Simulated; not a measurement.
# Calculations on CH4ClSi

**1. Relaxation**

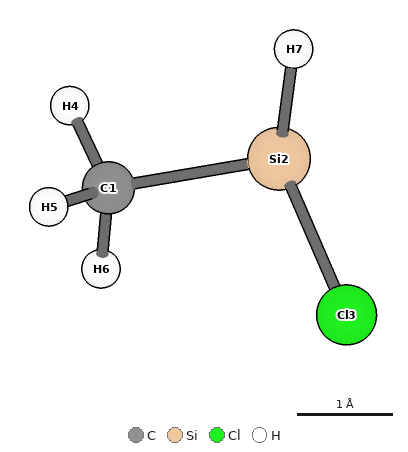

CH4ClSi (multiplicity 2), before the relaxation. The picture is a ball-and-stick view, seen at a tilt.

The run was meant to prepare an end point of a later path (inversion) calculation, from a guessed geometry; whether the relaxed structure still is that end point isn't judged here.

These are results of UKS B3LYP/def2-SVP, not measurements.

Input file:
```yaml
crystal:
  periodic: [false, false, false]
  atoms:
    - { symbol: C, position_ang: [-0.64305, 0.46848, -0.33042] }
    - { symbol: Si, position_ang: [1.0218, -0.40085, -0.05334] }
    - { symbol: Cl, position_ang: [0.69886, -2.29637, 0.62608] }
    - { symbol: H, position_ang: [-0.49925, 1.48481, -0.68351] }
    - { symbol: H, position_ang: [-1.20871, 0.51447, 0.59923] }
    - { symbol: H, position_ang: [-1.25288, -0.05651, -1.06101] }
    - { symbol: H, position_ang: [1.88322, 0.28597, 0.90297] }
magnetization:
  spin_polarized: true
  initial_magnetization: 1
basis:
  gaussian: { orbitals: def2-SVP }
hamiltonian:
  xc: b3lyp
relax:
  f_tol: 0.015
  max_steps: 40
output:
  orbitals: {}
```

Launched with:
```bash
dft run input.yaml --threads 1 --pin off --max-ram 2048MiB --backend cpu --events-out ev --progress --plain --runs-dir out
```

Q: Predict the outcome.

A: After 3 geometry steps the energy has fallen by 0.060 eV. The largest force component goes from 1 to 0.012 eV/Å. H7 moves most after the best rigid fit: 0.046 Å. By element the largest moves are H 0.046 Å, Cl 0.043 Å, Si 0.035 Å, C 0.003 Å. Some distances before and after: Si2–Cl3 2.039 → 2.095 Å, Si2–H7 1.459 → 1.499 Å, C1–H4 1.085 → 1.102 Å, C1–Si2 1.898 → 1.887 Å. Among the angles between lasting bonds that change: C1–Si2–H7 113.4° → 111.1°. The run took 17 s on 1 thread of Arm Neoverse V1, on a shared host, peak memory 0.17 GiB.

Final geometry:

```xyz
7

C    -0.6408    0.4690   -0.3317
Si    1.0173   -0.3989   -0.0882
Cl    0.6951   -2.3390    0.6336
H    -0.4783    1.4985   -0.6905
H    -1.1910    0.5123    0.6239
H    -1.2627   -0.0643   -1.0669
H     1.8603    0.3223    0.9198
```

**2. Relaxation**

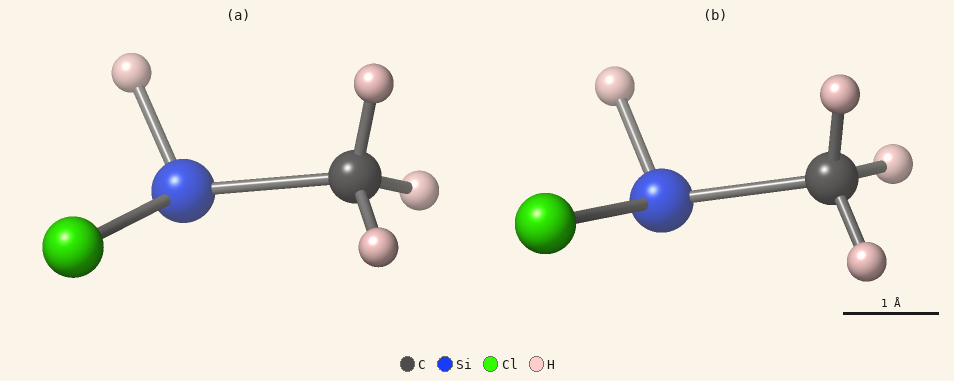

The structure of CH4ClSi (multiplicity 2) before (left) and after (right) a relaxation, at one scale.

The picture is a ball-and-stick view, seen from a free direction.

The run was meant to prepare an end point of a later path (inversion) calculation, from a guessed geometry; whether the relaxed structure still is that end point isn't judged here.

Theory: UKS B3LYP/def2-SVP. Settings: collinear spin; force threshold 0.015 eV/Å; at most 40 steps.

> What changed between the two?

Over 7 accepted moves (8 points after the start) the energy falls by 1.86 kcal/mol. Largest force component: 1 eV/Å at the start, 0.013 eV/Å at the end. The line search rejected the trial step at point 5 of the run, counted from 0. The largest move after the best rigid fit is that of the Cl atom, 0.29 Å. By element the largest moves are Cl 0.29 Å, H 0.29 Å, Si 0.11 Å, C 0.02 Å. Near-neighbour distances that change, for instance: Cl–Si 2.039 → 2.095 Å, H–Si 1.459 → 1.499 Å, C–H 1.085 → 1.104 Å, C–Si 1.898 → 1.887 Å. Bond angles that change, for instance: C–Si–H 113.4° → 110.9°. Among other motions, groups turn about C–Si by about 25°. Cost: 34 s on 1 thread of Arm Neoverse V1, with other jobs on the host, peak memory 0.17 GiB.

**3. Path**

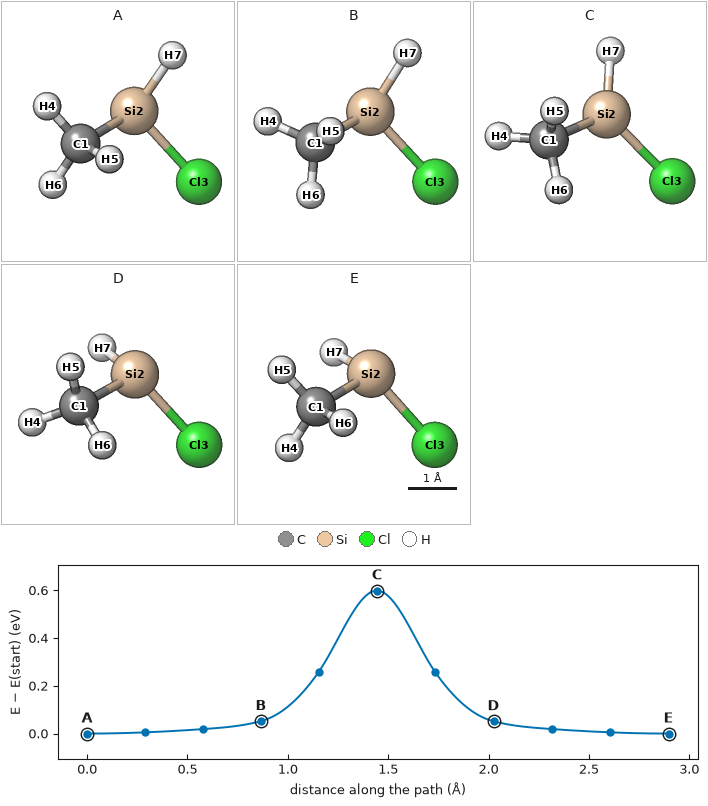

A nudged-elastic-band calculation for CH4ClSi (multiplicity 2). Images are numbered from 0 (start) to 10 (end). Frames A to E are images 0, 3, 5, 7, 10. The picture is a ball-and-stick view, seen from a free direction.

These are results of an electronic-structure code, UKS B3LYP/def2-SVP, not measurements.

The input:
```yaml
crystal:
  periodic: [false, false, false]
  atoms:
    - { symbol: C, position_ang: [-0.640752, 0.468987, -0.331767] }
    - { symbol: Si, position_ang: [1.017275, -0.398864, -0.088133] }
    - { symbol: Cl, position_ang: [0.695058, -2.339014, 0.63367] }
    - { symbol: H, position_ang: [-0.478215, 1.498493, -0.690493] }
    - { symbol: H, position_ang: [-1.19098, 0.512361, 0.623823] }
    - { symbol: H, position_ang: [-1.262694, -0.06426, -1.066941] }
    - { symbol: H, position_ang: [1.860298, 0.322297, 0.919842] }
magnetization:
  spin_polarized: true
  initial_magnetization: 1
basis:
  gaussian: { orbitals: def2-SVP }
hamiltonian:
  xc: b3lyp
neb:
  order_check: false
  images: 9
  f_tol: 0.05
  max_iterations: 60
  initial_path: idpp
  final_atoms:
    - { symbol: C, position_ang: [-0.68867945, 0.45268004, -0.24401393] }
    - { symbol: Si, position_ang: [0.53512834, -0.54968812, 0.78397279] }
    - { symbol: Cl, position_ang: [1.23524595, -2.17323626, -0.34071841] }
    - { symbol: H, position_ang: [-0.20231294, 0.81880016, -1.16460317] }
    - { symbol: H, position_ang: [-1.04137682, 1.32230247, 0.33450597] }
    - { symbol: H, position_ang: [-1.56157615, -0.15349334, -0.53040732] }
    - { symbol: H, position_ang: [1.72356106, 0.28263504, 1.16126506] }
```

Run as
```bash
dft run input.yaml --threads 1 --pin off --max-ram 2048MiB --backend cpu --events-out ev --progress --plain --runs-dir out
```

> Describe the mechanism and the energy profile.

The barrier is about 0.60 eV in both directions, with image 5 at the top; the ends have the same energy. The motion is an umbrella inversion at Si2. No bond forms or breaks between the ends. Among the angles between lasting bonds that change up to the highest image: C1–Si2–H7 111.1° → 126.6°, C1–Si2–Cl3 109.6° → 117.9°. The band converged in 5 iterations. The largest component of the band force went from 1.2 to 0.021 eV/Å. The climbing image converged on the top of the path. Its vibrational analysis gives 2 imaginary modes over 30i cm⁻¹, so it isn't confirmed as a transition state.
